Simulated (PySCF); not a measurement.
**Si₂NH₆ (charge −1): frequency calculation**

Si₂NH₆, charge −1, SMILES [SiH3][N-][SiH3], computed with HF/LANL2DZ, RHF, core potentials lanl2dz (PySCF 2.14.0).

The geometry was optimised with HF/LANL2DZ symmetrised. Figures and captions count atoms from 1; the log counts them from 0 in places.

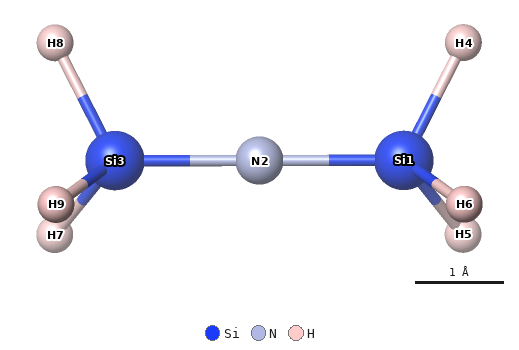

Fig. 1: The structure (ball-and-stick view, seen on its broad side; atoms are numbered from 1 in the order of the input). Bond lengths as drawn: H–Si 1.51 Å and N–Si 1.64 Å.

The input (input.py):
```python
# [SiH3][N-][SiH3]
from pyscf import gto, symm
from pyscf.hessian import thermo

system = gto.M(
    atom='mol.xyz',
    spin=0,
    ecp={'Si': 'lanl2dz'},
    basis='lanl2dz',
    charge=-1,
    max_memory=1860,
    verbose=3,
)

mf = system.RHF()
mf = mf.density_fit()
mf.kernel()

e_final = mf.e_tot
print('E(%s) = %.9f' % ('HF', e_final))
hess = mf.Hessian().kernel()
modes = thermo.harmonic_analysis(system, hess)
thermo.dump_normal_mode(system, modes)
symm.geom.TOLERANCE = 1e-3  # for the symmetry number
th = thermo.thermo(mf, modes['freq_au'], 200, 101325)
thermo.dump_thermo(system, th)
```

File mol.xyz:
```
9

Si    -0.804410     1.101345    -0.914869
N      0.000031    -0.000054    -0.000092
Si     0.804396    -1.101318     0.914915
H     -1.933808     0.574032    -1.774425
H      0.015441     1.867143    -1.931644
H     -1.491744     2.227706    -0.172436
H      2.288848    -1.245444     0.654027
H      0.339599    -2.538555     0.811245
H      0.781662    -0.884882     2.413234
```

Machine: 1 thread of Intel Xeon @ 2.50GHz (Skylake/Cascade Lake), 189 GiB of memory available, shared host.

Command:
```bash
OMP_NUM_THREADS=1 python input.py
```

The program's output:
```
WARN: Even tempered Gaussians are generated as DF auxbasis for  Si H N

converged SCF energy = -65.3987772600029
E(HF) = -65.398777260
Mode                                 0                   1                   2
Irrep
Freq [cm^-1]                       23.9967            100.1260            100.1323
Reduced mass [au]                   1.0080              3.4692              3.4695
Force const [Dyne/A]                0.0003              0.0205              0.0205
Char temp [K]                      34.5259            144.0590            144.0681
Normal mode                   x     y     z       x     y     z       x     y     z
       0  Si                 0.00  0.00 -0.00   -0.01  0.02  0.03    0.03  0.02 -0.00
       1   N                 0.00  0.00 -0.00    0.07 -0.10 -0.18   -0.18 -0.13  0.00
       2  Si                -0.00 -0.00  0.00   -0.01  0.02  0.03    0.03  0.02 -0.00
       3   H                 0.26 -0.06 -0.31   -0.09  0.13  0.07    0.03  0.20 -0.10
       4   H                 0.08  0.29  0.28   -0.10  0.14  0.06    0.20 -0.03  0.09
       5   H                -0.34 -0.22  0.03    0.05 -0.06  0.23    0.12  0.08  0.00
       6   H                -0.08 -0.29 -0.28    0.01 -0.00  0.18    0.04  0.19 -0.09
       7   H                -0.26  0.06  0.31   -0.00  0.01  0.17    0.20 -0.03  0.09
       8   H                 0.34  0.22 -0.03   -0.14  0.20  0.01    0.11  0.09 -0.01
Mode                                 3                   4                   5
Irrep
Freq [cm^-1]                      595.7170            787.2772            787.3247
Reduced mass [au]                   6.8963              1.1503              1.1503
Force const [Dyne/A]                1.4419              0.4201              0.4201
Char temp [K]                     857.1042           1132.7166           1132.7849
Normal mode                   x     y     z       x     y     z       x     y     z
       0  Si                 0.06 -0.08  0.07   -0.01  0.02  0.04    0.04  0.03 -0.00
       1   N                -0.00  0.00  0.00    0.00 -0.00  0.00    0.00  0.00  0.00
       2  Si                -0.06  0.08 -0.07    0.01 -0.02 -0.04   -0.04 -0.03  0.00
       3   H                 0.06 -0.10  0.07    0.14 -0.25 -0.00    0.05 -0.39  0.22
       4   H                 0.07 -0.09  0.07    0.18 -0.23 -0.00   -0.36  0.18 -0.20
       5   H                 0.06 -0.09  0.08   -0.18  0.22 -0.43   -0.13 -0.08  0.01
       6   H                -0.06  0.09 -0.08    0.06 -0.09  0.27   -0.04  0.37 -0.26
       7   H                -0.07  0.09 -0.08    0.09 -0.07  0.27    0.35 -0.16  0.23
       8   H                -0.07  0.10 -0.07   -0.28  0.42 -0.10    0.13  0.08 -0.01
Mode                                 6                   7                   8
Irrep
Freq [cm^-1]                      814.2632            814.2960           1077.8454
Reduced mass [au]                   1.2977              1.2977              1.0463
Force const [Dyne/A]                0.5070              0.5070              0.7161
Char temp [K]                    1171.5434           1171.5907           1550.7795
Normal mode                   x     y     z       x     y     z       x     y     z
       0  Si                 0.01 -0.02 -0.03    0.03  0.02 -0.00    0.02  0.01 -0.00
       1   N                -0.03  0.05  0.08   -0.08 -0.06  0.01    0.00  0.00  0.00
       2  Si                 0.01 -0.02 -0.03    0.03  0.02 -0.00   -0.02 -0.01  0.00
       3   H                -0.12  0.23 -0.01    0.06 -0.37  0.21   -0.20  0.20  0.13
       4   H                -0.17  0.20 -0.01   -0.34  0.18 -0.18    0.08 -0.28 -0.13
       5   H                 0.17 -0.21  0.40   -0.10 -0.07  0.01   -0.44 -0.29  0.04
       6   H                 0.05 -0.10  0.24    0.04 -0.34  0.25    0.07  0.07  0.30
       7   H                 0.10 -0.07  0.24   -0.33  0.15 -0.23    0.05  0.02 -0.31
       8   H                -0.27  0.39 -0.10   -0.10 -0.07  0.01    0.44  0.29 -0.04
Mode                                 9                  10                  11
Irrep
Freq [cm^-1]                     1077.8606           1085.6251           1085.6407
Reduced mass [au]                   1.0463              1.0521              1.0521
Force const [Dyne/A]                0.7162              0.7306              0.7306
Char temp [K]                    1550.8014           1561.9728           1561.9952
Normal mode                   x     y     z       x     y     z       x     y     z
       0  Si                 0.01 -0.01 -0.02   -0.02 -0.02  0.00    0.01 -0.01 -0.02
       1   N                 0.00 -0.00 -0.00    0.01  0.01 -0.00   -0.00  0.01  0.01
       2  Si                -0.01  0.01  0.02   -0.02 -0.02  0.00    0.01 -0.01 -0.02
       3   H                -0.27 -0.02  0.38    0.20 -0.19 -0.14   -0.28 -0.01  0.38
       4   H                 0.17  0.27  0.34   -0.08  0.27  0.13    0.16  0.27  0.34
       5   H                -0.07  0.08 -0.17    0.44  0.29 -0.04   -0.07  0.07 -0.16
       6   H                -0.07 -0.39 -0.24    0.07  0.08  0.30    0.08  0.39  0.24
       7   H                 0.36 -0.10 -0.28    0.05  0.01 -0.30   -0.36  0.10  0.29
       8   H                -0.11  0.16 -0.04    0.44  0.29 -0.04    0.10 -0.16  0.03
Mode                                12                  13                  14
Irrep
Freq [cm^-1]                     1107.8191           1170.5333           1403.6765
Reduced mass [au]                   1.0952              1.1112             12.3733
Force const [Dyne/A]                0.7919              0.8971             14.3638
Char temp [K]                    1593.9050           1684.1368           2019.5780
Normal mode                   x     y     z       x     y     z       x     y     z
       0  Si                 0.02 -0.03  0.02   -0.02  0.03 -0.02   -0.03  0.04 -0.03
       1   N                -0.00  0.00 -0.00    0.00 -0.00 -0.00    0.12 -0.16  0.13
       2  Si                 0.02 -0.03  0.02    0.02 -0.03  0.02   -0.03  0.04 -0.03
       3   H                -0.07  0.36 -0.14    0.06 -0.36  0.12   -0.01  0.05 -0.02
       4   H                -0.31  0.20 -0.12    0.32 -0.19  0.10   -0.04  0.02 -0.01
       5   H                -0.13  0.15 -0.33    0.12 -0.14  0.34   -0.02  0.02 -0.05
       6   H                -0.03  0.27 -0.27   -0.01  0.27 -0.28   -0.00  0.04 -0.04
       7   H                -0.27  0.12 -0.26   -0.27  0.09 -0.25   -0.04  0.01 -0.03
       8   H                -0.22  0.32 -0.06   -0.21  0.32 -0.04   -0.03  0.04 -0.00
Mode                                15                  16                  17
Irrep
Freq [cm^-1]                     2055.1267           2055.2499           2062.5929
Reduced mass [au]                   1.0429              1.0429              1.0462
Force const [Dyne/A]                2.5953              2.5956              2.6223
Char temp [K]                    2956.8698           2957.0470           2967.6119
Normal mode                   x     y     z       x     y     z       x     y     z
       0  Si                -0.02 -0.01  0.00    0.01 -0.01 -0.02    0.02  0.01 -0.00
       1   N                -0.00  0.00 -0.00   -0.00  0.00 -0.00   -0.00 -0.00  0.00
       2  Si                 0.02  0.01 -0.00   -0.01  0.01  0.02    0.02  0.01 -0.00
       3   H                 0.35  0.18  0.29    0.23  0.09  0.14   -0.35 -0.18 -0.29
       4   H                 0.26  0.23 -0.34   -0.16 -0.16  0.17   -0.27 -0.23  0.33
       5   H                -0.03 -0.02  0.00   -0.25  0.42  0.28    0.03  0.01 -0.00
       6   H                -0.47  0.06  0.10    0.28 -0.01 -0.03   -0.47  0.05  0.10
       7   H                -0.14 -0.47 -0.05   -0.11 -0.26  0.00   -0.15 -0.47 -0.05
       8   H                 0.03  0.02 -0.01    0.01 -0.08 -0.56    0.02  0.02 -0.01
Mode                                18                  19                  20
Irrep
Freq [cm^-1]                     2062.7169           2119.8983           2155.8872
Reduced mass [au]                   1.0462              1.0213              1.0258
Force const [Dyne/A]                2.6227              2.7042              2.8092
Char temp [K]                    2967.7903           3050.0617           3101.8417
Normal mode                   x     y     z       x     y     z       x     y     z
       0  Si                 0.01 -0.01 -0.02   -0.01  0.01 -0.01   -0.01  0.01 -0.01
       1   N                -0.00  0.00  0.00   -0.01  0.01 -0.01    0.00 -0.00  0.00
       2  Si                 0.01 -0.01 -0.02   -0.01  0.01 -0.01    0.01 -0.01  0.01
       3   H                 0.22  0.10  0.14    0.30  0.16  0.22    0.30  0.15  0.23
       4   H                -0.16 -0.16  0.17   -0.24 -0.19  0.26   -0.22 -0.20  0.27
       5   H                -0.25  0.42  0.28    0.18 -0.29 -0.22    0.18 -0.30 -0.20
       6   H                -0.28  0.01  0.03    0.39 -0.02 -0.08   -0.39  0.03  0.07
       7   H                 0.10  0.26  0.00   -0.14 -0.38 -0.04    0.13  0.38  0.03
       8   H                -0.01  0.09  0.56   -0.02  0.08  0.40    0.01 -0.06 -0.40
temperature 200.0000 [K]
pressure 101325.00 [Pa]
Rotational constants [GHz] 45.60856 2.66544 2.66544
Symmetry number 6
Zero-point energy (ZPE) 0.05591 [Eh]   146803.363 [J/mol]
                           tot       elec      trans        rot        vib
Entropy [J/mol/K]       283.611      0.000    154.495     82.253     46.863
Cv [J/mol/K]             56.022      0.000     12.472     12.472     31.079
Cp [J/mol/K]             64.337      0.000     20.786     12.472     31.079
Internal energy [J/mol]                      2494.338   2494.338 150848.296
Internal energy [Eh]   -65.33942  -65.39878
Enthalpy [J/mol]                             4157.230   2494.338 150848.296
Enthalpy [Eh]          -65.33879
Gibbs free energy [J/mol]                  -26741.725 -13956.204 141475.646
Gibbs free energy [Eh] -65.36039
```

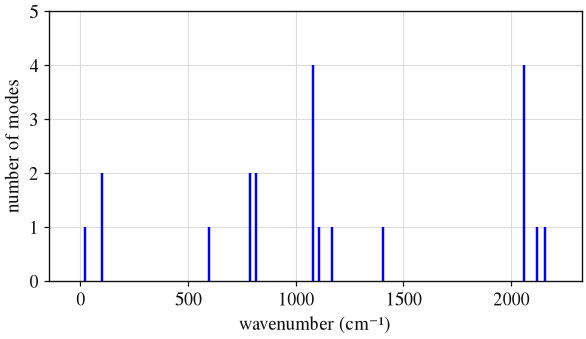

Fig. 2: Harmonic vibrational wavenumbers from the force constants; neighbouring modes closer than 10 cm⁻¹ are counted in one stick. 21 modes from 24 to 2156 cm⁻¹, none imaginary.

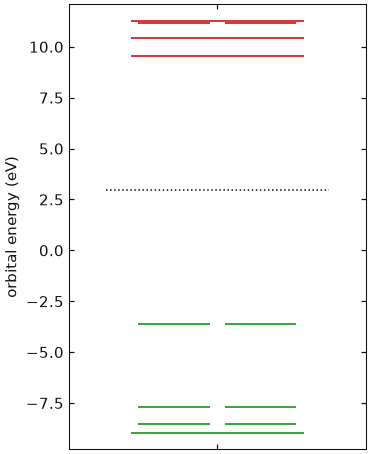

Fig. 3: Orbital energies near the frontier; the dotted line parts filled from empty levels, and levels within 0.02 eV of each other stand side by side. Highest filled −3.61 eV, lowest empty 9.56 eV, 13.17 eV apart.

Key numbers:

| quantity | value |
| --- | --- |
| outcome | converged |
| total energy | −65.398777 hartree |
| basis functions | 37 |
| HOMO | −3.61 eV |
| LUMO | 9.56 eV |
| zero-point energy | 0.055914 hartree |
| wavenumbers, lowest and highest | 24 and 2156 cm⁻¹ |
| wall time | 17 s |
| peak memory | 0.17 GiB |
